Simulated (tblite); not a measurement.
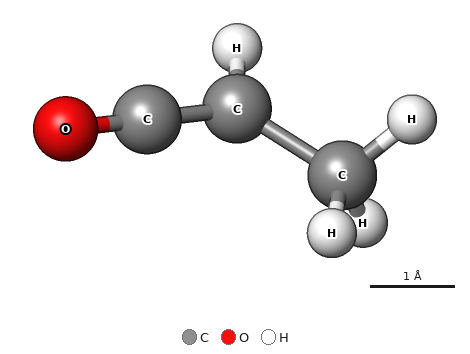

*The starting structure (ball-and-stick view, seen at a tilt).*

Bond lengths as drawn: C–C 1.29 to 1.51 Å, C–H 1.08 to 1.09 Å and C–O 1.17 Å.

# C$_{3}$H$_{4}$O: molecular dynamics

- system: C$_{3}$H$_{4}$O (Methylketene), SMILES CC=C=O
- method: GFN2-xTB Langevin dynamics, gas phase (tblite 0.8.0)

Input file
```
{"job": {"dt": 1.5, "steps": 8000, "equilibration": 400, "friction": 0.005, "h_mass": 4.0, "temperature": 500, "xc": "GFN2-xTB", "basis": "xTB", "kind": "md"}, "charge": 0, "multiplicity": 1}
C     -0.945102    -0.186400    -0.116003
C      0.378609     0.489492     0.122058
C      1.522301    -0.107899     0.058111
O      2.556711    -0.642785     0.001441
H     -1.573412    -0.104860     0.770341
H     -0.801618    -1.238040    -0.347235
H     -1.464909     0.287667    -0.947944
H      0.363650     1.540476     0.360971
```

The first line tells a small driver script what to run in tblite; the rest is the geometry in Å.

Run on 1 CPU thread, shared host.

Run as:
```bash
OMP_NUM_THREADS=1 python <driver script> task.json out
```

Log
```
t/fs     T/K   E - E0/eV
     0.0    376.2    -0.0000
   525.0    575.2     0.1479
  1050.0    449.4     0.1923
  1575.0    501.5     0.2017
  2100.0    378.8     0.2310
  2625.0    404.9     0.4018
  3150.0    346.8     0.2501
  3675.0    382.9     0.3647
  4200.0    534.2     0.4807
  4725.0    287.6     0.2573
  5250.0    562.9     0.4250
  5775.0    599.8     0.2003
  6300.0    657.0     0.3809
  6825.0    504.9     0.4561
  7350.0    293.4     0.1550
  7875.0    570.1     0.5100
  8400.0    759.3     0.1975
  8925.0    475.9     0.2474
  9450.0    598.7     0.3320
  9975.0    383.3     0.2742
 10500.0    421.3     0.1964
 11025.0    488.2     0.6712
 11550.0    620.3     0.4987
 12075.0    492.7     0.3302
 12600.0    448.8     0.3481
```

Trajectory as extended XYZ (Å, eV, eV/Å), 25 frames, from step=0 to step=8400
```
8
Properties=species:S:1:pos:R:3:forces:R:3 step=0 time_fs=0.0 energy=-339.63959 temperature=376.2
C    -0.9451   -0.1864   -0.1160   -0.0010   0.0000   0.0000
C     0.3786    0.4895    0.1221    0.0010  -0.0020  -0.0010
C     1.5223   -0.1079    0.0581    0.0030   0.0000   0.0000
O     2.5567   -0.6428    0.0014   -0.0030   0.0010   0.0000
H    -1.5734   -0.1049    0.7703   -0.0010   0.0000   0.0000
H    -0.8016   -1.2380   -0.3472    0.0000  -0.0010   0.0000
H    -1.4649    0.2877   -0.9479    0.0000   0.0000   0.0000
H     0.3636    1.5405    0.3610    0.0010   0.0020   0.0010
8
Properties=species:S:1:pos:R:3:forces:R:3 step=350 time_fs=525.0 energy=-339.49173 temperature=575.2
C     0.4455   -0.1965   -0.1541    1.3660  -0.7820   0.4870
C     1.5017    0.4452    0.7531    1.4680  -0.7730  -0.5520
C     2.7764    0.1665    0.5677    0.2480   0.1670  -0.1680
O     3.9233   -0.0424    0.3589   -1.7610   0.2210   0.3900
H    -0.2207   -0.8658    0.3787   -0.3290   0.4000   0.3540
H     0.9266   -0.8733   -0.8793    0.0900   0.5150   0.1120
H    -0.0419    0.5879   -0.6707   -0.7690   0.4860  -0.4230
H     1.2809    1.1652    1.5288   -0.3130  -0.2330  -0.2000
8
Properties=species:S:1:pos:R:3:forces:R:3 step=700 time_fs=1050.0 energy=-339.44731 temperature=449.4
C     1.6102   -1.1111    0.2696   -0.2580  -0.6800  -0.1320
C     2.5650   -1.0943    1.4345    1.1870  -0.3550   0.7230
C     3.8325   -1.4703    1.4580   -1.6210   0.9030  -0.5650
O     4.9830   -1.6486    1.3696   -0.2610  -0.1900   0.2500
H     0.6188   -1.0735    0.7075   -0.2020   0.4730  -0.1850
H     1.5933   -2.0561   -0.2863    0.4820   0.0960   0.0300
H     1.7743   -0.3064   -0.4506   -0.0350  -0.0250   0.2780
H     2.0572   -0.8252    2.3734    0.7080  -0.2230  -0.3990
8
Properties=species:S:1:pos:R:3:forces:R:3 step=1050 time_fs=1575.0 energy=-339.43784 temperature=501.5
C     2.8496   -0.1731   -0.4411    1.9950  -0.5580  -1.4970
C     3.3681    0.1032    0.9173    0.8560   0.5170   1.2570
C     4.0912   -0.6819    1.6721   -0.3170  -0.2500  -0.2250
O     4.6569   -1.4490    2.3611   -0.3650   0.7580  -0.5350
H     1.8577   -0.4608   -0.3746   -2.2300   0.0380  -0.0100
H     3.3220   -1.1032   -0.8376    0.1270   0.7450   0.0460
H     3.0063    0.6635   -1.1820   -0.1750  -0.8400   0.9480
H     3.1624    1.1084    1.2972    0.1100  -0.4090   0.0150
8
Properties=species:S:1:pos:R:3:forces:R:3 step=1400 time_fs=2100.0 energy=-339.40855 temperature=378.8
C     4.0448   -0.0443   -0.1477    1.7030   2.1260  -0.5930
C     3.9892    0.6460    1.1854    0.1880   0.7340   0.7450
C     3.1382    0.4676    2.1614    0.3360   0.0270  -0.6920
O     2.3841    0.3514    3.0477    0.2840   0.0230  -0.2840
H     4.3761    0.6177   -1.0043   -0.7000   0.0550   1.0370
H     3.1389   -0.4564   -0.3969   -2.0050  -1.0040  -0.4850
H     4.8190   -0.7577   -0.1953    0.7980  -1.2960   0.4530
H     4.7773    1.4017    1.4015   -0.6040  -0.6640  -0.1800
8
Properties=species:S:1:pos:R:3:forces:R:3 step=1750 time_fs=2625.0 energy=-339.23779 temperature=404.9
C     4.3448    0.7394   -0.1226    0.1460  -0.7560  -0.1530
C     2.9030    0.9216    0.2443   -1.1040  -0.3900   2.2350
C     2.3593    0.8303    1.4617   -0.2600  -0.5980  -0.9490
O     1.7554    0.6749    2.4729    1.1940   0.7150  -1.6620
H     4.3895   -0.3654   -0.3209    0.7870   0.7700   0.4940
H     5.0991    1.1276    0.5932   -0.6970  -0.5550  -0.4220
H     4.4973    1.1836   -1.0970    0.2360   0.3840  -0.0830
H     2.2914    0.6451   -0.6158   -0.3030   0.4290   0.5390
8
Properties=species:S:1:pos:R:3:forces:R:3 step=2100 time_fs=3150.0 energy=-339.38948 temperature=346.8
C     6.4362    1.7104    2.0570   -1.0530  -0.3360  -0.3250
C     5.4061    1.6419    0.9065    4.2480   0.4640   0.1750
C     4.1725    1.6061    1.0934   -3.8170  -0.4500   0.5960
O     3.0273    1.4684    1.3205    0.7570   0.2180  -0.2210
H     7.0463    0.8030    2.0854   -0.1010   0.2930  -0.0700
H     5.7840    1.7552    2.9015    0.1580  -0.0880   1.0960
H     7.0533    2.6032    2.0483   -0.0050  -0.0690  -0.3280
H     5.9118    1.7758   -0.0125   -0.1860  -0.0320  -0.9230
8
Properties=species:S:1:pos:R:3:forces:R:3 step=2450 time_fs=3675.0 energy=-339.27484 temperature=382.9
C     5.3532    4.0758    1.3087    0.5420   1.0160  -2.5790
C     4.6482    2.7958    1.2839   -0.1580  -1.3220  -0.5700
C     3.6350    2.3206    1.9417   -0.5490  -1.2250  -0.7670
O     2.7238    1.6343    2.2494    0.8280   1.0310   0.2450
H     6.3926    3.9828    0.8970   -0.7810  -0.0200   0.8960
H     5.2719    4.4489    2.2707    0.4580   1.0220   1.6960
H     4.8865    4.8332    0.6067    0.1520  -0.6820   0.6160
H     5.0823    2.0675    0.5722   -0.4930   0.1790   0.4620
8
Properties=species:S:1:pos:R:3:forces:R:3 step=2800 time_fs=4200.0 energy=-339.15886 temperature=534.2
C     5.0265    5.8134    2.5440    0.5280   2.8310   1.6450
C     4.3977    4.5289    2.1830   -0.7530  -0.6850  -1.4490
C     3.6196    3.8596    2.9951    1.3590   0.6050  -1.4610
O     3.0840    3.1139    3.6965   -0.6910  -0.4560   0.6950
H     6.0446    5.6434    3.0408   -1.2080   0.3620  -0.8330
H     4.3837    6.3540    3.3052    0.6200  -0.9430  -0.0820
H     5.0875    6.7165    1.8398    0.2630  -2.0130  -0.0370
H     4.4533    4.1970    1.0979   -0.1180   0.2990   1.5220
8
Properties=species:S:1:pos:R:3:forces:R:3 step=3150 time_fs=4725.0 energy=-339.38229 temperature=287.6
C     3.7010    7.7444    2.1703    0.5380  -0.6050   0.8750
C     4.1454    6.4680    1.4797   -1.9270   0.8470   0.2330
C     3.2382    5.6669    1.0094    0.4110  -1.3890   0.2830
O     2.5204    4.7696    0.7559    0.3010   1.0600  -0.1360
H     2.7039    7.9128    1.8350   -0.6420   0.5660   0.2450
H     4.3376    8.5994    2.0258    0.2180   0.2190  -0.7510
H     3.7738    7.6066    3.2673   -0.5080  -0.1790  -0.3730
H     5.1625    6.3229    1.4110    1.6080  -0.5180  -0.3760
8
Properties=species:S:1:pos:R:3:forces:R:3 step=3500 time_fs=5250.0 energy=-339.21461 temperature=562.9
C     3.6150    6.6699    2.7053    2.3650   2.4920  -1.6900
C     4.2118    6.5170    1.2666    1.5640   2.7820   1.3340
C     3.7381    5.6965    0.4113    1.0590   1.6430   1.5170
O     3.4210    4.8408   -0.2644   -1.1840  -2.4220  -2.2240
H     3.0411    7.6256    2.7637    0.2280  -0.9350   0.0490
H     4.4792    6.7437    3.3972   -0.6690  -0.1540  -0.2780
H     3.0812    5.8094    2.8191   -1.6350  -1.7830   0.9260
H     5.0371    7.3020    0.9860   -1.7270  -1.6230   0.3660
8
Properties=species:S:1:pos:R:3:forces:R:3 step=3850 time_fs=5775.0 energy=-339.43932 temperature=599.8
C     4.0224    3.9366    1.2940    0.4630   1.0100   1.3100
C     3.4316    4.9808    0.3895   -2.1610  -0.1550   0.3540
C     4.0317    5.6044   -0.5515    0.3730  -0.1560   0.1540
O     4.5856    6.2052   -1.3685    0.4540   0.6340  -0.8770
H     3.3225    3.5231    2.0336   -0.0730   0.0310  -0.7400
H     4.7777    4.4575    1.9467   -0.2790  -0.5570  -0.6480
H     4.5101    3.1690    0.7144    0.0450  -0.2680   0.0690
H     2.3313    5.2413    0.3808    1.1770  -0.5380   0.3790
8
Properties=species:S:1:pos:R:3:forces:R:3 step=4200 time_fs=6300.0 energy=-339.25868 temperature=657.0
C     5.1546    2.9020    1.6768    1.4950   0.6890   0.7870
C     4.4594    3.0590    0.3617   -0.5880   2.0770  -1.2880
C     4.4418    4.2065   -0.3395    0.6110  -1.1410   0.7580
O     4.5875    5.2083   -0.9563   -0.4570  -1.6610   0.9780
H     5.3490    3.8946    2.2108    0.1890  -1.2710  -1.0710
H     6.0701    2.2738    1.5307   -0.0310   1.0930  -0.1440
H     4.6972    2.2985    2.4305   -1.3520  -0.2730   0.1560
H     3.8929    2.1858    0.0444    0.1350   0.4860  -0.1770
8
Properties=species:S:1:pos:R:3:forces:R:3 step=4550 time_fs=6825.0 energy=-339.18350 temperature=504.9
C     4.4747    1.2016    1.8287   -0.7830  -0.8200  -1.4400
C     5.3298    1.8438    0.7674    0.9740  -1.7850  -0.3960
C     4.6634    2.2796   -0.2364   -0.1630   0.7320  -1.2610
O     4.1295    2.8145   -1.1150   -0.3290   0.3770  -0.2720
H     4.1123    0.1573    1.5299    0.2280   1.4470   0.2870
H     3.6749    1.8814    2.0755   -0.5160  -0.1680  -0.1080
H     5.0578    1.1036    2.6609    1.4280  -0.4590   2.3330
H     6.2952    1.3595    0.4468   -0.8390   0.6770   0.8580
8
Properties=species:S:1:pos:R:3:forces:R:3 step=4900 time_fs=7350.0 energy=-339.48459 temperature=293.4
C     6.0715    0.2318    1.3999   -0.2020  -0.9670  -0.5770
C     5.7396    1.6556    1.2534   -0.4490   1.6070  -0.8460
C     5.0607    2.2328    0.3015   -0.0930  -0.8650  -0.3980
O     4.4295    2.6310   -0.6049    0.3710   0.0500   0.7030
H     6.9940    0.1063    1.9386    0.6740   0.0270  -0.3510
H     6.0497   -0.2649    0.4102    0.2880   0.1030   0.6740
H     5.3634   -0.2573    2.0412   -0.7680  -0.3670   0.2110
H     6.1875    2.3276    1.9432    0.1790   0.4120   0.5830
8
Properties=species:S:1:pos:R:3:forces:R:3 step=5250 time_fs=7875.0 energy=-339.12957 temperature=570.1
C     5.5230    0.4853    1.5270   -2.3170   0.1340  -0.5620
C     5.2113    1.0433    0.1693   -2.4330  -0.4120  -2.2580
C     4.3345    0.7544   -0.8139   -0.9150   1.0350  -0.4660
O     3.5157    0.7570   -1.7188    3.0890  -0.3010   3.3310
H     4.7522   -0.2178    1.8224    0.2460  -0.6070  -0.1650
H     5.4830    1.2104    2.3140    0.2440   0.8610   0.1240
H     6.4778    0.1071    1.4118    1.7530  -1.1670   0.4370
H     5.9293    1.7744   -0.1232    0.3340   0.4570  -0.4400
8
Properties=species:S:1:pos:R:3:forces:R:3 step=5600 time_fs=8400.0 energy=-339.44210 temperature=759.3
C     3.2024    0.5641    0.6290    0.0570  -0.8660   1.1630
C     4.3533    0.4664   -0.2986   -0.4640  -2.4580  -0.6120
C     4.4887   -0.6401   -0.9729    0.3400  -1.0990   0.1650
O     4.6254   -1.7237   -1.4170   -0.2290   1.2430   0.1430
H     2.5505   -0.3039    0.5565    0.1300  -0.1870  -0.0650
H     2.6253    1.3891    0.3522   -0.9250   1.4830  -0.0970
H     3.5126    0.6320    1.6907   -0.0170   0.1570  -0.5500
H     5.0330    1.2138   -0.4646    1.1090   1.7270  -0.1470
8
Properties=species:S:1:pos:R:3:forces:R:3 step=5950 time_fs=8925.0 energy=-339.39222 temperature=475.9
C     3.5572    1.2814   -2.0436    0.2490   1.6020   1.2340
C     4.2619   -0.0254   -2.1659    0.3010   0.3840   1.2090
C     4.7529   -0.7121   -1.1735   -0.4260  -0.2850  -0.9960
O     5.0877   -1.5009   -0.3829    0.1440   0.2720   0.2100
H     4.2306    2.2015   -1.8502   -0.5970  -1.3850  -0.5550
H     2.9705    1.2112   -1.1161   -0.3410   0.3180  -0.5030
H     2.9492    1.4985   -2.9290    0.1200  -0.1620   0.4850
H     4.4152   -0.2959   -3.1605    0.5500  -0.7440  -1.0840
8
Properties=species:S:1:pos:R:3:forces:R:3 step=6300 time_fs=9450.0 energy=-339.30760 temperature=598.7
C     3.5159    1.6542   -0.4423    1.2560   0.0820  -0.9650
C     4.7494    0.7494   -0.3514    0.5440   2.1820  -0.7820
C     4.9916   -0.2264    0.4211   -0.4770  -3.2080   1.9200
O     5.0554   -1.2476    1.0289    0.2360   1.7820  -0.8460
H     3.8363    2.5731   -0.9891   -0.3390  -0.3650   0.9770
H     2.9435    1.8361    0.4653    0.4260  -0.0450  -0.1680
H     2.9499    1.1209   -1.1701   -1.1950  -0.2500  -0.3640
H     5.6039    1.0866   -0.9566   -0.4500  -0.1780   0.2280
8
Properties=species:S:1:pos:R:3:forces:R:3 step=6650 time_fs=9975.0 energy=-339.36540 temperature=383.3
C     3.5284    1.9499   -0.9198    1.0030  -1.1760  -1.4040
C     3.5301    0.7377    0.0244   -1.2170   0.2410  -0.3080
C     4.1727   -0.3451   -0.3221    0.7900   0.5560   0.3540
O     5.0188   -1.1297   -0.5292   -0.7600   0.1240   0.0250
H     3.2332    2.8769   -0.4803    0.3260   0.3010   0.7230
H     2.8459    1.8622   -1.7942    0.1710  -0.4470   0.5190
H     4.5626    1.9638   -1.3751   -1.0200   0.5210   0.5570
H     2.6957    0.7058    0.7473    0.7060  -0.1190  -0.4650
8
Properties=species:S:1:pos:R:3:forces:R:3 step=7000 time_fs=10500.0 energy=-339.44320 temperature=421.3
C     3.6723    1.4342   -2.3992   -0.6320  -1.6980   0.0720
C     3.6706    0.9975   -0.9209    0.1950  -0.0550  -1.0730
C     4.3880   -0.0047   -0.5084   -1.0010   0.9440  -0.4120
O     5.0233   -0.9167   -0.1839    0.5420  -0.4150   0.3020
H     4.2966    2.2442   -2.6659    0.3660   1.1860   0.3160
H     2.6229    1.6033   -2.7128    0.7250   0.0400   0.1490
H     4.0841    0.6122   -2.9989   -0.3030  -0.0540   0.0390
H     2.8453    1.4187   -0.3932    0.1090   0.0530   0.6070
8
Properties=species:S:1:pos:R:3:forces:R:3 step=7350 time_fs=11025.0 energy=-338.96838 temperature=488.2
C     4.0004    1.8159   -1.5343    1.8870  -1.9250   2.0420
C     4.1032    0.8320   -0.3425    1.0950   0.9800   0.5970
C     3.7398   -0.3534    0.0023    0.3460   2.7240  -2.0260
O     3.5293   -1.4406    0.2550   -0.8520  -3.1560   1.1520
H     3.7833    2.7453   -1.1448   -0.1510   2.0700   0.8420
H     3.3768    1.6697   -2.3258   -2.4540  -1.2920  -1.4840
H     4.9465    1.7958   -2.0395    1.0160   0.3210   0.1410
H     4.8298    1.1139    0.5039   -0.8880   0.2770  -1.2650
8
Properties=species:S:1:pos:R:3:forces:R:3 step=7700 time_fs=11550.0 energy=-339.14085 temperature=620.3
C     4.7711    1.0636    0.8160    0.8000  -1.6470   1.0110
C     4.2626    0.4609   -0.4928    0.3560  -1.4160   0.4380
C     3.1060   -0.1792   -0.4353    2.2610   1.5880  -0.5040
O     1.9692   -0.3755   -0.3806   -0.9560  -0.5960   0.0220
H     4.3363    0.5817    1.7711    0.7370   0.6650  -1.5220
H     4.5190    2.0777    0.8035   -0.3670   1.5520   0.2710
H     5.9010    0.9937    0.8161   -1.3020  -0.0660   0.3240
H     5.1643    0.2492   -1.1082   -1.5290  -0.0790  -0.0400
8
Properties=species:S:1:pos:R:3:forces:R:3 step=8050 time_fs=12075.0 energy=-339.30940 temperature=492.7
C     5.4290   -2.2093    2.3356   -1.0490  -1.3650   1.3570
C     5.5301   -1.8994    0.9249    0.3110  -0.3240  -0.0410
C     4.5600   -1.9043    0.0971   -0.8940   0.5260  -2.5190
O     3.8619   -1.7308   -0.8339    0.0990  -0.1840   0.9480
H     5.7363   -1.4247    2.9511    1.0210   1.2210   0.9470
H     5.9635   -3.1320    2.5720    0.1300   0.1590   0.1200
H     4.4002   -2.3636    2.6292   -0.4950  -0.2250  -0.0070
H     6.4916   -2.1354    0.5617    0.8760   0.1920  -0.8060
8
Properties=species:S:1:pos:R:3:forces:R:3 step=8400 time_fs=12600.0 energy=-339.29146 temperature=448.8
C     3.5030   -2.6081    3.3674   -0.7690   0.9030  -1.4770
C     3.5305   -1.8992    1.9317   -0.7240  -3.6530   0.6200
C     3.2373   -2.7395    0.9592    0.7230   2.7290   1.0960
O     2.9348   -3.2898   -0.0109   -0.3220  -0.9990  -0.5960
H     2.6933   -2.1234    3.9174    0.3780   0.0580   0.2360
H     4.4694   -2.4502    3.7893    0.3940   0.1200   0.5760
H     3.2700   -3.6875    3.3819    0.2290   0.6060  -0.5870
H     3.8882   -0.9149    1.7796    0.0900   0.2370   0.1310
```

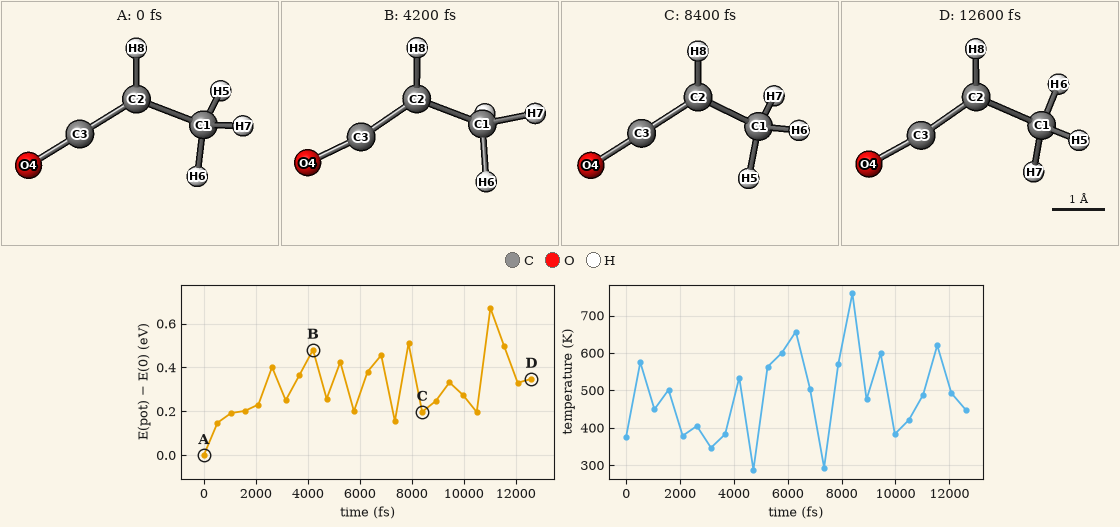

*Frames of the molecular dynamics (ball-and-stick, seen at a tilt) above the curves, on which the letters mark them.*

The trajectory kept here has 25 frames over 12600 fs. The temperature starts at 376 K, ranges from 288 to 759 K and averages 516 K over the second half. The potential energy ends 0.348 eV above its first value. After an unweighted best fit of the last frame on the first, the root-mean-square displacement is 1.00 Å.

Summary

```json
{"quantity": "outcome", "value": "finished"}
{"quantity": "mean temperature over the second half", "value": "516 K"}
{"quantity": "trajectory", "value": "25 frames kept, 12600 fs"}
{"quantity": "wall time", "value": "34 s"}
{"quantity": "peak memory", "value": "0.38 GiB"}
```

Hardware: one thread of Arm Neoverse N1. The machine was shared with other jobs.
